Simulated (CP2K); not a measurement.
# The C K edge of 4-aminopyridine in the gas phase

4-aminopyridine (C₅H₆N₂) as a free molecule: its C 1s excitations, computed by linear-response time-dependent DFT in CP2K (PBE with 45 % exact exchange, aug-cc-pVDZ basis) at a relaxed geometry; the core level is corrected by the GW2X method. Each line is drawn as a Gaussian of 0.4 eV full width. Dashed lines mark the ionisation thresholds.

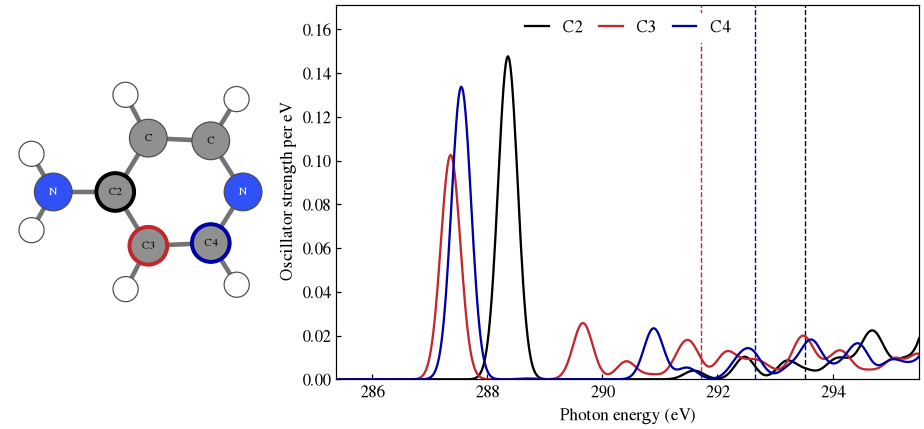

The first maxima lie at 287.4 eV for C3 (bonded to two C and H), 287.5 eV for C4 (bonded to C, N and H) and 288.4 eV for C2 (bonded to two C and N). The level of C2 is the deepest: its ionisation energy, 293.5 eV, exceeds that of C3 by 1.8 eV. C3 and C4 stand for several atoms each with the same bonds; the curves are for one atom. Against measured spectra such C 1s lines come out up to 2.5 eV too high, by how much varies from molecule to molecule. Vibrations aren't included. Lines above the threshold stand for a continuum and depend on the basis set.

Cost of the run (CP2K, core-level spectrum, PBEh(45%), all-electron, C5H6N2, 13 atoms, basis aug-cc-pVDZ): 36 s of wall time on 2 threads of Arm Neoverse V2, shared host.
